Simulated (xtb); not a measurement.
**Frequency calculation, with input and output: C2H11BOSi2 (part 1 of 2)**

C2H11BOSi2, SMILES BCC[SiH2]O[SiH3], computed with GFN2-xTB (xtb 6.7.1 later snapshot).

The geometry was optimised with GFN2-xTB.

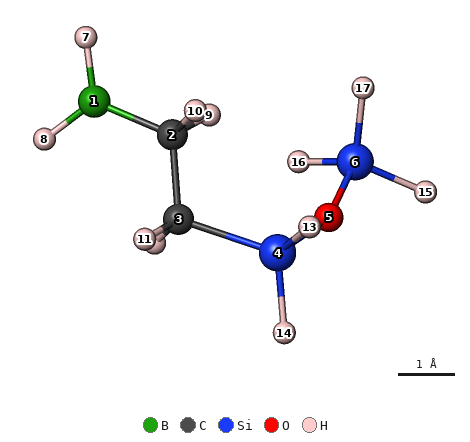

Figure 1. The structure as given in the input (ball-and-stick view, seen at a tilt; atoms are numbered from 1 in the order of the input).

The input (input.xyz):
```
17
start
B      1.678315    -1.927420     1.170394
C      1.127446    -0.610229     0.527751
C      0.743934    -0.658714    -0.958179
Si    -0.069139     0.947979    -1.568746
O     -1.325603     1.317887    -0.607950
Si    -2.277919     1.335218     0.698870
H      2.104648    -1.894279     2.259854
H      1.656973    -2.944138     0.592436
H      0.236400    -0.332053     1.107072
H      1.821493     0.220163     0.692992
H      1.636466    -0.871762    -1.548508
H      0.066176    -1.499815    -1.118889
H      0.850879     2.083628    -1.470242
H     -0.652147     0.803487    -2.901516
H     -3.401830     2.188472     0.326528
H     -2.691250    -0.040481     0.982993
H     -1.504853     1.882066     1.815150
```

File .CHRG:
```
0
```

File .UHF:
```
0
```

File xcontrol:
```
$symmetry
   desy=0.01
$end
```

Machine: 1 thread of Arm Neoverse V1, 24 GiB of memory available, shared host.

Launch command:
```bash
xtb input.xyz -I xcontrol --hess --gfn2 > input.out 2> xtb.err
```

Output:
```
* xtb version 6.7.1
   ID    Z sym.   atoms
    1    5 B      1
    2    6 C      2, 3
    3   14 Si     4, 6
    4    8 O      5
    5    1 H      7-17

           -------------------------------------------------
          |                Calculation Setup                |
           -------------------------------------------------

          program call               : xtb input.xyz -I xcontrol --hess --gfn2
          coordinate file            : input.xyz
          omp threads                :                     1

           -------------------------------------------------
          |                 G F N 2 - x T B                 |
           -------------------------------------------------

      * Hamiltonian:
        H0-scaling (s, p, d)           1.850000    2.230000    2.230000
        zeta-weighting                 0.500000
      * Dispersion:
        s8                             2.700000
        a1                             0.520000
        a2                             5.000000
        s9                             5.000000
      * Repulsion:
        kExp                           1.500000    1.000000
        rExp                           1.000000
      * Coulomb:
        alpha                          2.000000
        third order                    shell-resolved
        anisotropic                    true
        a3                             3.000000
        a5                             4.000000
        cn-shift                       1.200000
        cn-exp                         4.000000
        max-rad                        5.000000

          ...................................................
          :                      SETUP                      :
          :.................................................:
          :  # basis functions                  47          :
          :  # atomic orbitals                  45          :
          :  # shells                           25          :
          :  # electrons                        36          :
          :  max. iterations                   250          :
          :  Hamiltonian                  GFN2-xTB          :
          :  restarted?                      false          :
          :  GBSA solvation                  false          :
          :  PC potential                    false          :
          :  electronic temp.          300.0000000     K    :
          :  accuracy                    1.0000000          :
          :  -> integral cutoff          0.2500000E+02      :
          :  -> integral neglect         0.1000000E-07      :
          :  -> SCF convergence          0.1000000E-05 Eh   :
          :  -> wf. convergence          0.1000000E-03 e    :
          :  Broyden damping             0.4000000          :
          :  net charge                          0          :
          :  unpaired electrons                  0          :
          ...................................................

 iter      E             dE          RMSdq      gap      omega  full diag
   1    -18.6611848 -0.186612E+02  0.831E+00    5.35       0.0  T
   2    -18.9258729 -0.264688E+00  0.520E+00    2.44       1.0  T
   3    -18.9302589 -0.438596E-02  0.258E+00    3.94       1.0  T
   4    -18.9373190 -0.706009E-02  0.973E-01    3.24       1.0  T
   5    -18.9424540 -0.513502E-02  0.384E-01    3.69       1.0  T
   6    -18.9430884 -0.634420E-03  0.136E-01    3.54       1.0  T
   7    -18.9430947 -0.625219E-05  0.636E-02    3.52       1.0  T
   8    -18.9430970 -0.229848E-05  0.291E-02    3.52       1.0  T
   9    -18.9430990 -0.202399E-05  0.124E-02    3.51       2.0  T
  10    -18.9430992 -0.195603E-06  0.637E-03    3.52       3.8  T
  11    -18.9430992 -0.225839E-07  0.298E-03    3.52       8.1  T
  12    -18.9430992 -0.364913E-08  0.994E-04    3.52      24.4  T
  13    -18.9430992 -0.154638E-08  0.512E-04    3.52      47.4  T

   *** convergence criteria satisfied after 13 iterations ***

         #    Occupation            Energy/Eh            Energy/eV
      -------------------------------------------------------------
         1        2.0000           -0.7686076             -20.9149
       ...           ...                  ...                  ...
        12        2.0000           -0.4377814             -11.9126
        13        2.0000           -0.4303025             -11.7091
        14        2.0000           -0.4253892             -11.5754
        15        2.0000           -0.4177405             -11.3673
        16        2.0000           -0.4166418             -11.3374
        17        2.0000           -0.4091629             -11.1339
        18        2.0000           -0.3788940             -10.3102 (HOMO)
        19                         -0.2497062              -6.7949 (LUMO)
        20                         -0.1916087              -5.2139
        21                         -0.1688438              -4.5945
        22                         -0.1673524              -4.5539
        23                         -0.1509190              -4.1067
       ...                                ...                  ...
        45                          0.9063696              24.6636
      -------------------------------------------------------------
                  HL-Gap            0.1291879 Eh            3.5154 eV
             Fermi-level           -0.3143001 Eh           -8.5525 eV

 SCC (total)                   0 d,  0 h,  0 min,  0.011 sec
 SCC setup                      ...        0 min,  0.000 sec (  0.792%)
 Dispersion                     ...        0 min,  0.000 sec (  0.670%)
 classical contributions        ...        0 min,  0.000 sec (  0.137%)
 integral evaluation            ...        0 min,  0.001 sec ( 13.609%)
 iterations                     ...        0 min,  0.006 sec ( 57.013%)
 molecular gradient             ...        0 min,  0.003 sec ( 26.834%)
 printout                       ...        0 min,  0.000 sec (  0.805%)

         :::::::::::::::::::::::::::::::::::::::::::::::::::::
         ::                     SUMMARY                     ::
         :::::::::::::::::::::::::::::::::::::::::::::::::::::
         :: total energy             -18.742105693218 Eh    ::
         :: gradient norm              0.000022389331 Eh/a0 ::
         :: HOMO-LUMO gap              3.515380633245 eV    ::
         ::.................................................::
         :: SCC energy               -18.943058807659 Eh    ::
         :: -> isotropic ES            0.067261884181 Eh    ::
         :: -> anisotropic ES          0.006567817506 Eh    ::
         :: -> anisotropic XC          0.003458697558 Eh    ::
         :: -> dispersion             -0.011815948951 Eh    ::
         :: repulsion energy           0.200953114441 Eh    ::
         :: add. restraining           0.000000000000 Eh    ::
         :: total charge               0.000000000000 e     ::
         :::::::::::::::::::::::::::::::::::::::::::::::::::::

           -------------------------------------------------
          |                Numerical Hessian                |
           -------------------------------------------------
step length          :   0.00500
SCC accuracy         :   0.30000
Hessian scale factor :   1.00000
frozen atoms in %    :   0.00000    0
RMS gradient         :   0.00002
estimated CPU  time      0.01 min

writing file <hessian>, containing the non-mass-weighted Hessian matrix in atomic units (Eₕ/Bohr²).

 projected vibrational frequencies (cm⁻¹)
eigval :       -0.00    -0.00     0.00     0.00     0.00     0.00
eigval :       45.72    52.19    66.38    77.13    90.38   135.58
eigval :      163.23   242.75   338.19   495.13   546.73   554.72
eigval :      601.17   609.30   618.30   682.65   740.88   765.40
eigval :      773.51   787.29   791.60   823.47   842.13   871.64
eigval :      961.75  1050.83  1084.23  1097.83  1198.41  1218.05
eigval :     1252.29  1329.34  1441.85  1484.42  2228.36  2235.30
eigval :     2250.08  2264.18  2287.23  2634.80  2667.46  2895.33
eigval :     2945.95  2966.01  2985.78
           -------------------------------------------------
          |                Property Printout                |
           -------------------------------------------------

    * Orbital Energies and Occupations

         #    Occupation            Energy/Eh            Energy/eV
      -------------------------------------------------------------
         1        2.0000           -0.7686088             -20.9149
       ...           ...                  ...                  ...
         6        2.0000           -0.4981671             -13.5558
         7        2.0000           -0.4939066             -13.4399
         8        2.0000           -0.4878848             -13.2760
         9        2.0000           -0.4839718             -13.1695
        10        2.0000           -0.4815186             -13.1028
        11        2.0000           -0.4559972             -12.4083
        12        2.0000           -0.4377832             -11.9127
        13        2.0000           -0.4303029             -11.7091
        14        2.0000           -0.4253908             -11.5755
        15        2.0000           -0.4177427             -11.3674
        16        2.0000           -0.4166439             -11.3375
        17        2.0000           -0.4091637             -11.1339
        18        2.0000           -0.3788950             -10.3103 (HOMO)
        19                         -0.2497140              -6.7951 (LUMO)
        20                         -0.1916130              -5.2141
        21                         -0.1688476              -4.5946
        22                         -0.1673569              -4.5540
        23                         -0.1509219              -4.1068
        24                         -0.1370607              -3.7296
        25                         -0.1313171              -3.5733
        26                         -0.0665623              -1.8113
        27                         -0.0583467              -1.5877
        28                          0.0574522               1.5634
        29                          0.0643253               1.7504
       ...                                ...                  ...
        45                          0.9063674              24.6635
      -------------------------------------------------------------
                  HL-Gap            0.1291810 Eh            3.5152 eV
             Fermi-level           -0.3143045 Eh           -8.5527 eV

     #   Z          covCN         q      C6AA      α(0)
     1   5          2.779     0.244    17.678     7.030
     2   6          3.736    -0.138    23.254     6.882
     3   6          3.698    -0.159    23.764     6.972
     4  14          3.549     0.529    98.343    19.103
     5   8          1.540    -0.449    21.912     6.315
     6  14          3.580     0.515    98.040    19.036
     7   1          0.939    -0.096     5.402     3.634
     8   1          0.939    -0.090     5.220     3.572
     9   1          0.923     0.048     2.346     2.395
    10   1          0.924     0.038     2.480     2.463
    11   1          0.924     0.013     2.840     2.636
    12   1          0.924     0.024     2.669     2.555
    13   1          0.918    -0.089     5.179     3.559
    14   1          0.919    -0.091     5.264     3.588
    15   1          0.919    -0.093     5.310     3.604
    16   1          0.918    -0.105     5.725     3.742
    17   1          0.918    -0.102     5.632     3.712

 Mol. C6AA /au·bohr⁶  :       3669.627358
 Mol. C8AA /au·bohr⁸  :     117689.426503
 Mol. α(0) /au        :        100.797418

Wiberg/Mayer (AO) data.
largest (>0.10) Wiberg bond orders for each atom

 ---------------------------------------------------------------------------
     #   Z sym  total        # sym  WBO       # sym  WBO       # sym  WBO
```
